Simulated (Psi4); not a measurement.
# VH4 (SMILES [H][V]([H])([H])[H]): UPWPB95/pcseg-0 (ZORA, density fitting, density fitting for correlation)

What is the energy difference between two shapes of VH4 at UPWPB95/pcseg-0 (ZORA, density fitting, density fitting for correlation)? 

The calculation is run with Psi4 1.11.

10 further runs of the same task are left out: 10 that didn't finish.

## Step 1: The structure to begin with

The species is VH4 (5 atoms), meant as a doublet with charge 0. As SMILES, `[H][V]([H])([H])[H]`. The shape comes from GFN2-xTB, which is rough for such elements, and wasn't checked as a minimum.

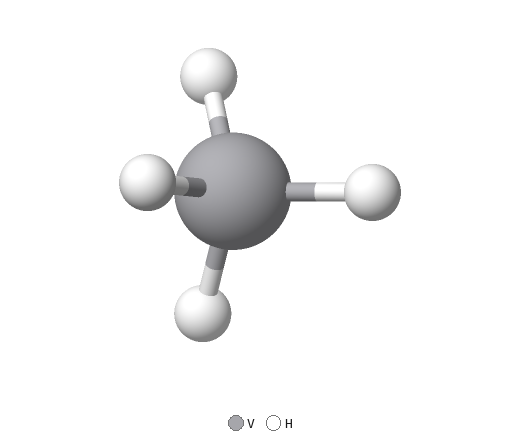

Viewed from a chosen angle; vanadium grey, hydrogen white.

## Step 2: The energy at UPWPB95/pcseg-0 (ZORA, density fitting, density fitting for correlation)

Input file calc.dat:

```
memory 1600 mb

molecule {
  0 2
  V     -0.000060    -0.000200    -0.000030
  H      0.009640    -0.015950     1.531530
  H      1.440860     0.009800    -0.519440
  H     -0.728700     1.253770    -0.492780
  H     -0.721730    -1.247430    -0.519280
  symmetry c1
  no_reorient
  no_com
}

set reference uks
set scf_type disk_df
set freeze_core true
set relativistic zora

E, wfn = energy('pwpb95/pcseg-0', return_wfn=True)
```

The run is started by

```bash
$ psi4 -i calc.dat -o calc.out -n 1
```

calc.out, cut to the lines that bear on the results:

```text
[...]
  Running in c1 symmetry.
[...]
  Nuclear repulsion =   33.054042987755956
[...]
  Multiplicity = 2
[...]
  Nalpha       = 14
  Nbeta        = 13
[...]
    Number of basis functions: 32
[...]
   @DF-UKS iter   1:  -951.76293900722931   -6.00369e-01   4.93899e-03 ADIIS/DIIS
[...]
   @DF-UKS iter  31:  -951.78306472367819   -1.44443e-08   3.32397e-07 DIIS
[...]
   @S^2 Observed:                8.082262340E-01
[...]
    Orbital Energies [Eh]
    ---------------------
    Alpha Occupied:
       1A   -201.714070     2A    -23.322946     3A    -19.685921
       4A    -19.677976     5A    -19.677962     6A     -2.954074
       7A     -1.781085     8A     -1.781073     9A     -1.773096
      10A     -0.398943    11A     -0.387837    12A     -0.387793
      13A     -0.369978    14A     -0.367607
    Alpha Virtual:
      15A     -0.053330    16A     -0.032928    17A     -0.032892
      18A     -0.012296    19A      0.071799    20A      0.277070
      21A      0.277087    22A      0.278026    23A      0.288313
      24A      0.642962    25A      0.642978    26A      0.652000
[...]
  @DF-UKS Final Energy:  -951.78306472367819
   => Energetics <=
    Nuclear Repulsion Energy =             33.0540429877559561
    One-Electron Energy =               -1364.9145347672781554
    Two-Electron Energy =                 403.7782626766729663
    DFT Exchange-Correlation Energy =     -23.7008356208290465
    Empirical Dispersion Energy =           0.0000000000000000
    VV10 Nonlocal Energy =                  0.0000000000000000
    Total Energy =                       -951.7830647236781942
[...]
 Multipole Moments:
 ------------------------------------------------------------------------------------
     Multipole            Electronic (a.u.)      Nuclear  (a.u.)        Total (a.u.)
 ------------------------------------------------------------------------------------
 L = 1.  Multiply by 2.5417464519 to convert [e a0] to [Debye]
 Dipole X            :          0.0022185           -0.0024755           -0.0002571
 Dipole Y            :          0.0081532           -0.0083337           -0.0001805
 Dipole Z            :          0.0013628           -0.0012472            0.0001155
 Magnitude           :                                                    0.0003347
[...]
```

Run time: 11 s. Hardware: 1 thread of Intel Xeon 6975P-C (Granite Rapids), shared host; peak memory 0.59 GiB.

## Step 3: The distorted shape

Input file job.py:

```python
import psi4

psi4.set_memory('1600 MB')
psi4.set_num_threads(1)
psi4.set_output_file('h4v.out', False)

m = psi4.geometry("""
0 2
V     -0.25166806    -0.08153034     0.16007492
H     -0.18745894    -0.28465323     2.79179067
H      2.83812297    -0.00948076    -1.07247249
H     -1.33196590     2.33383822    -0.87916295
H     -1.43311538    -2.50586755    -0.97390815
units au
symmetry c1
no_reorient
no_com
""")

psi4.set_options({
    'reference': 'uks',
    'scf_type': 'disk_df',
    'freeze_core': True,
    'relativistic': 'zora',
})

e = psi4.energy('pwpb95/pcseg-0', molecule=m)
print(f'pwpb95/pcseg-0 energy: {e:.10f} Eh')
```

The run is started by

```bash
$ python job.py
```

h4v.out, cut to the lines that bear on the results:

```text
[...]
  Running in c1 symmetry.
[...]
  Nuclear repulsion =   32.831841196614022
[...]
  Multiplicity = 2
[...]
  Nalpha       = 14
  Nbeta        = 13
[...]
    Number of basis functions: 32
[...]
   @DF-UKS iter   1:  -951.74481010017610   -5.83525e-01   5.15102e-03 DIIS/ADIIS
[...]
   @DF-UKS iter  45:  -951.76630503482068   -8.78962e-08   4.18135e-07 DIIS
[...]
   @S^2 Observed:                8.436090490E-01
[...]
    Orbital Energies [Eh]
    ---------------------
    Alpha Occupied:
       1A   -201.710916     2A    -23.319996     3A    -19.682311
       4A    -19.678173     5A    -19.672368     6A     -2.955301
       7A     -1.785211     8A     -1.779664     9A     -1.776700
      10A     -0.418992    11A     -0.389794    12A     -0.381741
      13A     -0.366370    14A     -0.342996
    Alpha Virtual:
      15A     -0.055007    16A     -0.049901    17A     -0.029077
      18A     -0.011915    19A      0.072638    20A      0.246626
      21A      0.277584    22A      0.284515    23A      0.294383
      24A      0.643777    25A      0.656499    26A      0.659523
[...]
  @DF-UKS Final Energy:  -951.76630503482068
   => Energetics <=
    Nuclear Repulsion Energy =             32.8318411966140218
    One-Electron Energy =               -1364.4922190121787935
    Two-Electron Energy =                 403.5941114873214133
    DFT Exchange-Correlation Energy =     -23.7000387065773239
    Empirical Dispersion Energy =           0.0000000000000000
    VV10 Nonlocal Energy =                  0.0000000000000000
    Total Energy =                       -951.7663050348205616
[...]
 Multipole Moments:
 ------------------------------------------------------------------------------------
     Multipole            Electronic (a.u.)      Nuclear  (a.u.)        Total (a.u.)
 ------------------------------------------------------------------------------------
 L = 1.  Multiply by 2.5417464519 to convert [e a0] to [Debye]
 Dipole X            :          5.5536332           -5.9027826           -0.3491494
 Dipole Y            :          2.3972384           -2.3413611            0.0558772
 Dipole Z            :         -3.2108406            3.5479702            0.3371296
 Magnitude           :                                                    0.4885529
[...]
```

The script printed:

```text
pwpb95/pcseg-0 energy: -951.8121845649 Eh
```

Wall time 14 s (1 thread of Intel Xeon 6975P-C (Granite Rapids), shared host); peak memory 0.59 GiB.

## Step 4: Results

Level: UPWPB95/pcseg-0 (ZORA, density fitting, density fitting for correlation), 9 core orbitals frozen.

```
                                                                 quantity          value
                                                first shape: total energy  -951.82904 Eh
    first shape: HOMO energy (SCF part's orbitals) (highest over α and β)      -10.00 eV
     first shape: LUMO energy (SCF part's orbitals) (lowest over α and β)       -1.45 eV
                                                        first shape: ⟨S²⟩          0.808
                                            distorted shape: total energy  -951.81218 Eh
distorted shape: HOMO energy (SCF part's orbitals) (highest over α and β)       -9.33 eV
 distorted shape: LUMO energy (SCF part's orbitals) (lowest over α and β)       -1.50 eV
                                                    distorted shape: ⟨S²⟩          0.844
                                   energy change with the atoms displaced       0.459 eV
```

With the atoms displaced the energy rises by 0.46 eV (44.2 kJ/mol). The first shape isn't relaxed at this level, so the change isn't measured from a minimum.
